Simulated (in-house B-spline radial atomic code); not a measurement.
System: a free Dy atom, configuration [Xe] 4f10 6s2. It is put inside a hard spherical wall of varying radius. Level of theory: non-relativistic Hartree-Fock, average of configuration, point nucleus, hard spherical wall, basis-set limit. Computed with an in-house B-spline radial code. The runs are spin-unpolarised. Wanted, and plotted below: the pressure on the wall (left axis) and the energy above the free species (right axis).

The pressure grows from 0.83 GPa at 8.17 bohr through 240 GPa at 3.85 bohr to 750000 GPa at 1.24 bohr, and the energy above the free species from 0.798 eV through 36.4 eV to 4318 eV. The pressure is −dE/dV with V = 4πR³/3.

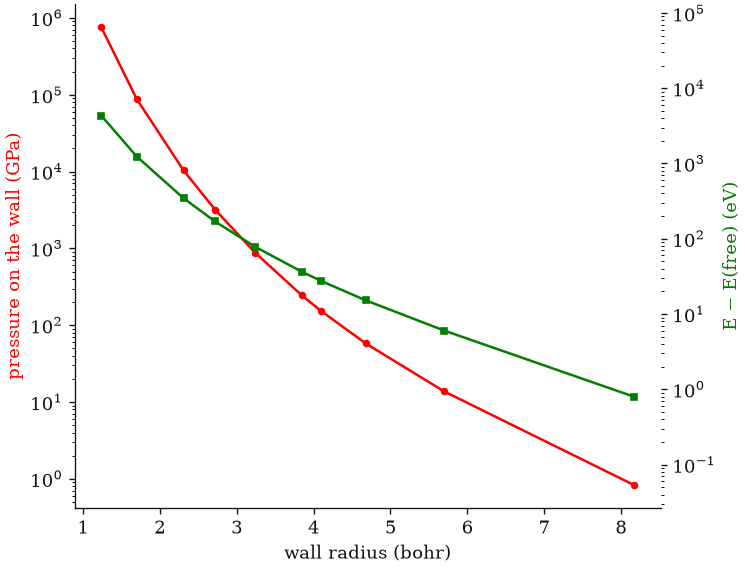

Timing: 11 timed runs behind this took 0.08 to 0.19 s of wall time each (median 0.1 s), on one thread (processor not recorded).
